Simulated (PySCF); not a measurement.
## C$_{3}$H$_{8}$AlNO: geometry relaxation

- system: C$_{3}$H$_{8}$AlNO
- method: PBE0-D3(BJ)/def2-SVP geometry optimisation, gas phase (PySCF 2.14.0)

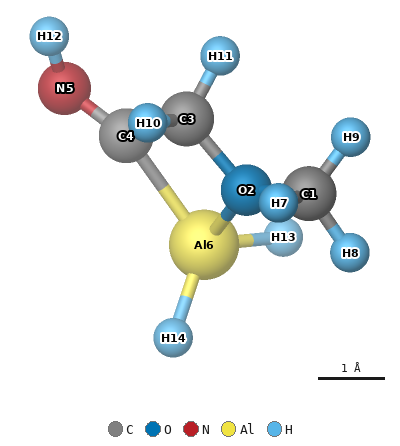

Fig. 1: The starting structure (ball-and-stick view, seen at a tilt; atoms are numbered from 1 in the order of the input). Sticks mark near contacts.

### Input file
```
{"job": {"xc": "PBE0", "basis": "def2-SVP", "d3": "d3bj", "grid": 1, "shake": 0.01, "kind": "geom"}, "charge": 0, "multiplicity": 1}
C     -1.872540    -0.308620     0.390200
O     -0.614520     0.164850     0.023290
C      0.444440    -0.760870     0.201450
C      1.691860     0.094460    -0.286830
N      2.844210    -0.325830    -0.311890
Al     0.363270     1.646750    -0.672700
H     -1.916140    -0.544390     1.448660
H     -2.571900     0.536560     0.183880
H     -2.177770    -1.150460    -0.190870
H      0.546530    -1.046070     1.275790
H      0.295550    -1.661380    -0.387020
H      3.016190    -1.275000     0.042020
H     -0.223900     1.843760    -2.118560
H      0.167560     2.771160     0.394830
```

The first line tells a small driver script what to run in PySCF; the rest is the geometry in Å.

Run on 1 CPU thread, shared host.

Launched with:
```bash
OMP_NUM_THREADS=1 python <driver script> task.json out
```

### Output
```
step   0  E = -490.82264017  max force = 0.082187
step   1  E = -490.83361844  max force = 0.027014
step   2  E = -490.83466734  max force = 0.008631
step   3  E = -490.83498900  max force = 0.003149
step   4  E = -490.83505419  max force = 0.001695
step   5  E = -490.83508137  max force = 0.001183
step   6  E = -490.83510269  max force = 0.000669
step   7  E = -490.83510936  max force = 0.000464
step   8  E = -490.83511252  max force = 0.000207
optimisation converged
```

### Trajectory as extended XYZ (Å, eV, eV/Å), 9 frames, from step=0 to step=8
```
14
Properties=species:S:1:pos:R:3:forces:R:3 step=0 energy=-13355.96433
C    -1.8725   -0.3086    0.3902   -1.0561   2.1736   0.0139
O    -0.6145    0.1648    0.0233    0.0866  -1.1459   0.2899
C     0.4444   -0.7609    0.2014    1.7546   0.4221   0.6818
C     1.6919    0.0945   -0.2868   -4.2262   0.3455   0.2855
N     2.8442   -0.3258   -0.3119    3.1984  -0.2999  -0.2157
Al    0.3633    1.6467   -0.6727    0.8426   0.1060  -0.2761
H    -1.9161   -0.5444    1.4487    0.1014  -0.1468   0.5501
H    -2.5719    0.5366    0.1839    0.1584  -0.5519   0.1962
H    -2.1778   -1.1505   -0.1909   -0.1527  -1.0170  -0.7268
H     0.5465   -1.0461    1.2758   -0.1697   0.1454  -0.2782
H     0.2955   -1.6614   -0.3870   -0.2259  -0.4482  -0.4512
H     3.0162   -1.2750    0.0420   -0.3377  -0.0952  -0.0059
H    -0.2239    1.8438   -2.1186   -0.0164   0.0941  -0.3696
H     0.1676    2.7712    0.3948    0.0427   0.4183   0.3062
14
Properties=species:S:1:pos:R:3:forces:R:3 step=1 energy=-13356.26306
C    -2.3800   -1.2558    0.1565    0.4199  -0.5443  -0.0788
O    -1.0431   -0.9462   -0.1791   -0.4244   0.3902  -0.0320
C     0.0045   -1.9003    0.0450   -0.6613   0.0203  -0.2153
C     1.1584   -1.0990   -0.4888    1.3891  -0.0499  -0.0675
N     2.3768   -1.4930   -0.5483   -0.6258   0.2590  -0.0111
Al    0.1405    0.5940   -0.9412   -0.1559  -0.3576   0.1668
H    -2.4511   -1.4861    1.2332   -0.1011   0.0084  -0.0343
H    -2.9988   -0.3882   -0.0829   -0.0559   0.1402  -0.0322
H    -2.7161   -2.1310   -0.4379   -0.0353   0.1934   0.1802
H     0.0672   -2.1381    1.1211    0.0643  -0.0376   0.0560
H    -0.2064   -2.8245   -0.5342    0.0643   0.0845   0.1128
H     2.4671   -2.4530   -0.1816    0.0577  -0.0368  -0.0058
H    -0.3522    0.8633   -2.4355    0.0250  -0.0078  -0.0011
H     0.0675    1.7869    0.1254    0.0394  -0.0619  -0.0378
14
Properties=species:S:1:pos:R:3:forces:R:3 step=2 energy=-13356.29161
C    -2.3921   -1.2587    0.1606    0.1094  -0.0364  -0.0368
O    -1.0632   -0.9368   -0.1807    0.0541   0.1700  -0.0812
C    -0.0184   -1.8953    0.0374    0.0790  -0.0970  -0.0296
C     1.1836   -1.1093   -0.4799    0.1828   0.2922  -0.0843
N     2.4055   -1.4668   -0.5510   -0.4438  -0.1027   0.1023
Al    0.1453    0.5706   -0.9344   -0.0809  -0.2152   0.0858
H    -2.4761   -1.4858    1.2362    0.0130   0.0114   0.0042
H    -3.0071   -0.3820   -0.0774   -0.0214  -0.0119   0.0159
H    -2.7479   -2.1237   -0.4249    0.0276   0.0225   0.0102
H     0.0408   -2.1412    1.1141    0.0263  -0.0144  -0.0003
H    -0.2293   -2.8164   -0.5387    0.0106   0.0060   0.0141
H     2.5380   -2.4291   -0.2011    0.0239  -0.0196   0.0047
H    -0.3298    0.8401   -2.4337    0.0063  -0.0067  -0.0125
H     0.0849    1.7632    0.1253    0.0130   0.0021   0.0076
14
Properties=species:S:1:pos:R:3:forces:R:3 step=3 energy=-13356.30036
C    -2.3776   -1.2675    0.1628   -0.0788   0.1619  -0.0055
O    -1.0610   -0.9201   -0.1878    0.0030  -0.0476   0.0017
C    -0.0215   -1.8838    0.0281    0.1095   0.1039  -0.0087
C     1.1789   -1.0907   -0.4801    0.0106  -0.0329   0.0015
N     2.3851   -1.4840   -0.5345    0.0420  -0.0521   0.0176
Al    0.1449    0.5795   -0.9383   -0.0825  -0.0952   0.0478
H    -2.4496   -1.4989    1.2382    0.0267   0.0068   0.0130
H    -3.0131   -0.4012   -0.0648   -0.0124  -0.0456   0.0206
H    -2.7242   -2.1350   -0.4202    0.0172  -0.0398  -0.0413
H     0.0419   -2.1367    1.1036   -0.0128   0.0134  -0.0147
H    -0.2284   -2.8021   -0.5512   -0.0141  -0.0067  -0.0296
H     2.4916   -2.4495   -0.1825   -0.0144   0.0316  -0.0116
H    -0.3221    0.8461   -2.4412    0.0037  -0.0104  -0.0026
H     0.0893    1.7728    0.1194    0.0024   0.0124   0.0118
14
Properties=species:S:1:pos:R:3:forces:R:3 step=4 energy=-13356.30213
C    -2.3802   -1.2621    0.1620   -0.0114  -0.0048   0.0268
O    -1.0617   -0.9204   -0.1867    0.0544   0.0871  -0.0521
C    -0.0171   -1.8807    0.0251   -0.0049   0.0034   0.0184
C     1.1826   -1.0893   -0.4794   -0.0263  -0.0044  -0.0010
N     2.3867   -1.4877   -0.5314    0.0773  -0.0264   0.0010
Al    0.1420    0.5753   -0.9343   -0.0768  -0.0398   0.0323
H    -2.4478   -1.4940    1.2377   -0.0044  -0.0005   0.0023
H    -3.0207   -0.4000   -0.0634    0.0198  -0.0003  -0.0058
H    -2.7214   -2.1320   -0.4223   -0.0084  -0.0137  -0.0078
H     0.0457   -2.1361    1.0996   -0.0086  -0.0007  -0.0008
H    -0.2240   -2.7972   -0.5579   -0.0051  -0.0042  -0.0125
H     2.4865   -2.4537   -0.1807   -0.0047   0.0039  -0.0016
H    -0.3216    0.8364   -2.4393   -0.0006  -0.0035  -0.0008
H     0.0853    1.7704    0.1228   -0.0004   0.0037   0.0016
14
Properties=species:S:1:pos:R:3:forces:R:3 step=5 energy=-13356.30287
C    -2.3788   -1.2601    0.1618   -0.0076  -0.0235   0.0154
O    -1.0605   -0.9173   -0.1876    0.0554   0.0608  -0.0390
C    -0.0170   -1.8793    0.0232   -0.0083  -0.0296   0.0106
C     1.1851   -1.0900   -0.4780   -0.0105   0.0159  -0.0070
N     2.3891   -1.4908   -0.5284    0.0270  -0.0027  -0.0016
Al    0.1393    0.5739   -0.9319   -0.0468  -0.0282   0.0259
H    -2.4457   -1.4916    1.2378   -0.0036  -0.0008  -0.0052
H    -3.0188   -0.3984   -0.0639    0.0023   0.0117  -0.0081
H    -2.7192   -2.1308   -0.4230   -0.0027   0.0059   0.0073
H     0.0424   -2.1372    1.0971   -0.0036  -0.0050   0.0018
H    -0.2256   -2.7938   -0.5632   -0.0003   0.0032  -0.0001
H     2.4854   -2.4573   -0.1790   -0.0002  -0.0077   0.0038
H    -0.3227    0.8315   -2.4381   -0.0008   0.0007   0.0004
H     0.0812    1.7701    0.1248   -0.0003  -0.0007  -0.0041
14
Properties=species:S:1:pos:R:3:forces:R:3 step=6 energy=-13356.30345
C    -2.3771   -1.2553    0.1608   -0.0050  -0.0049  -0.0006
O    -1.0576   -0.9149   -0.1889    0.0320   0.0055  -0.0130
C    -0.0159   -1.8805    0.0203   -0.0103  -0.0344   0.0079
C     1.1886   -1.0910   -0.4759    0.0112   0.0086  -0.0107
N     2.3927   -1.4937   -0.5238   -0.0213   0.0140   0.0040
Al    0.1350    0.5704   -0.9279   -0.0118  -0.0068   0.0100
H    -2.4448   -1.4854    1.2370    0.0000   0.0009  -0.0039
H    -3.0140   -0.3918   -0.0667   -0.0027   0.0039  -0.0027
H    -2.7194   -2.1259   -0.4232    0.0035   0.0109   0.0076
H     0.0391   -2.1433    1.0933   -0.0002  -0.0033  -0.0001
H    -0.2259   -2.7914   -0.5713    0.0017   0.0068   0.0047
H     2.4856   -2.4608   -0.1749    0.0023  -0.0062   0.0010
H    -0.3264    0.8253   -2.4349    0.0000   0.0042   0.0001
H     0.0744    1.7673    0.1278    0.0005   0.0007  -0.0043
14
Properties=species:S:1:pos:R:3:forces:R:3 step=7 energy=-13356.30363
C    -2.3766   -1.2523    0.1599    0.0006   0.0027  -0.0021
O    -1.0559   -0.9154   -0.1894    0.0133  -0.0106  -0.0040
C    -0.0156   -1.8831    0.0195   -0.0066  -0.0160   0.0023
C     1.1894   -1.0921   -0.4747    0.0144   0.0009  -0.0057
N     2.3939   -1.4937   -0.5213   -0.0239   0.0086   0.0014
Al    0.1334    0.5684   -0.9260   -0.0012   0.0004   0.0052
H    -2.4455   -1.4812    1.2362   -0.0002   0.0011  -0.0010
H    -3.0108   -0.3870   -0.0691   -0.0031   0.0012  -0.0004
H    -2.7207   -2.1222   -0.4235    0.0016   0.0048   0.0032
H     0.0376   -2.1480    1.0920    0.0013  -0.0008  -0.0008
H    -0.2258   -2.7924   -0.5743    0.0001   0.0035   0.0019
H     2.4870   -2.4614   -0.1739    0.0022  -0.0008   0.0022
H    -0.3281    0.8240   -2.4330    0.0009   0.0031   0.0002
H     0.0719    1.7654    0.1293    0.0006   0.0019  -0.0024
14
Properties=species:S:1:pos:R:3:forces:R:3 step=8 energy=-13356.30372
C    -2.3766   -1.2497    0.1591    0.0035   0.0049   0.0010
O    -1.0547   -0.9167   -0.1899   -0.0032  -0.0107  -0.0012
C    -0.0158   -1.8861    0.0185   -0.0020   0.0028   0.0018
C     1.1894   -1.0936   -0.4743    0.0059  -0.0053  -0.0061
N     2.3942   -1.4938   -0.5199   -0.0071   0.0034   0.0079
Al    0.1330    0.5668   -0.9246    0.0029   0.0024   0.0007
H    -2.4467   -1.4776    1.2354   -0.0004   0.0007   0.0006
H    -3.0082   -0.3826   -0.0708   -0.0011  -0.0005   0.0003
H    -2.7230   -2.1187   -0.4239    0.0000  -0.0009  -0.0007
H     0.0367   -2.1526    1.0906    0.0003  -0.0003   0.0001
H    -0.2263   -2.7941   -0.5768    0.0002   0.0007  -0.0011
H     2.4889   -2.4610   -0.1713   -0.0003   0.0000  -0.0034
H    -0.3281    0.8246   -2.4314    0.0006   0.0016   0.0003
H     0.0714    1.7639    0.1307    0.0007   0.0011  -0.0002
```

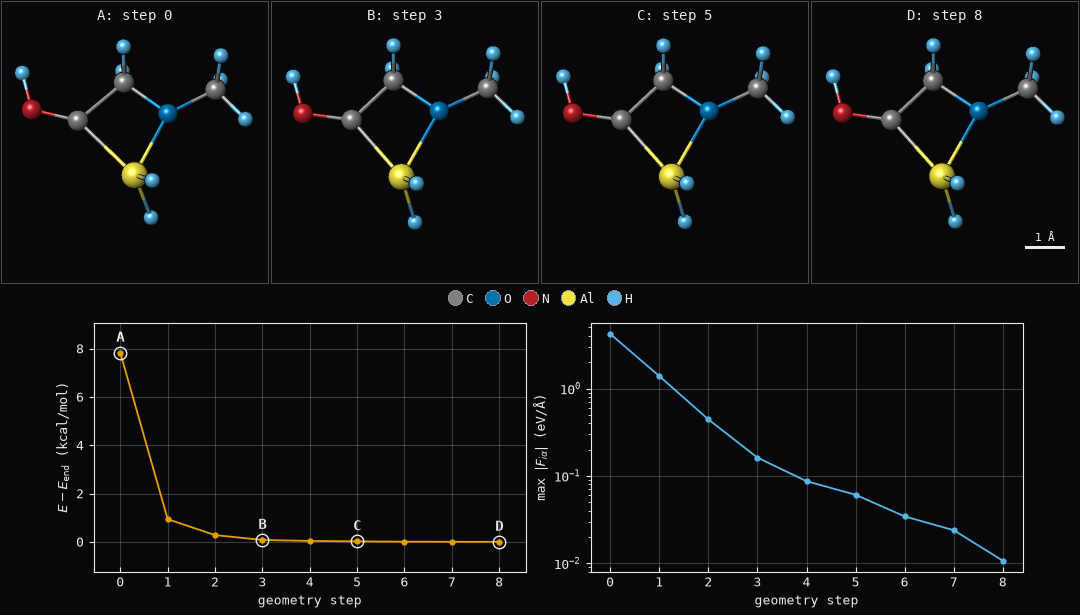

Fig. 2: Frames of the relaxation (ball-and-stick view, seen at a tilt) above the curves, on which the letters mark them (steps are counted from 0).

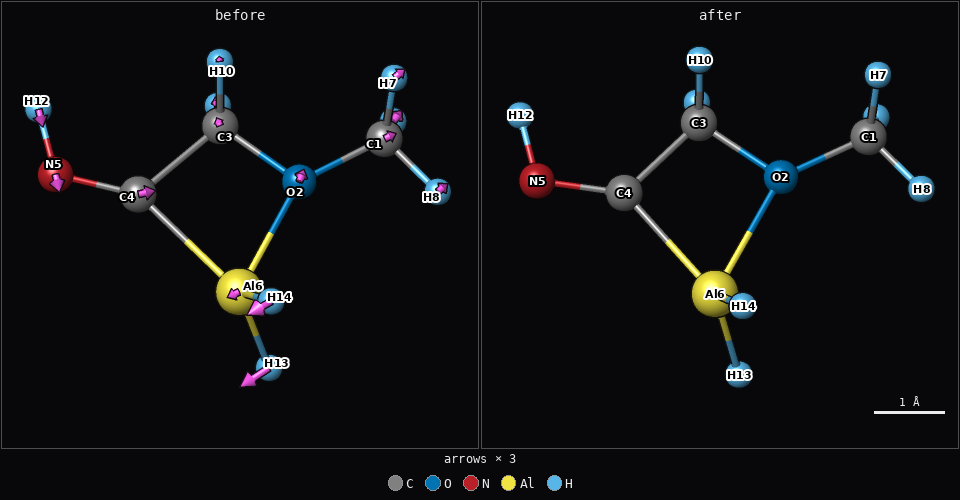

Fig. 3: Before (left) and after (right) the relaxation, at one scale (ball-and-stick view, seen at a tilt). The pink arrows give the displacements, magnified 3 times. Over 8 geometry steps the energy falls by 7.83 kcal/mol. Largest force component: 4.2 eV/Å at the start, 0.011 eV/Å at the end. The atom that moves furthest after the best rigid fit is H13 (0.18 Å). Largest moves by element: H 0.18 Å, N 0.10 Å, C 0.09 Å, O 0.07 Å, Al 0.07 Å. Among the contacts that change: O2–Al6 1.907 → 2.037 Å, C3–C4 1.589 → 1.524 Å, C4–Al6 2.079 → 2.019 Å, C4–N5 1.227 → 1.270 Å. Among the angles that change: N5–C4–Al6 148.4° → 138.4°, C3–C4–Al6 87.6° → 94.9°, C4–N5–H12 117.8° → 111.7°. (Atoms are counted from 1 in the order of the input.)

### Key numbers

| quantity | value |
| --- | --- |
| outcome | converged |
| total energy | −490.835113 hartree |
| dipole moment | 5.92 D |
| point group | Cs |
| wall time | 1.7 min |
| peak memory | 0.49 GiB |

Hardware: one thread of Arm Neoverse V1. The machine was shared with other jobs.
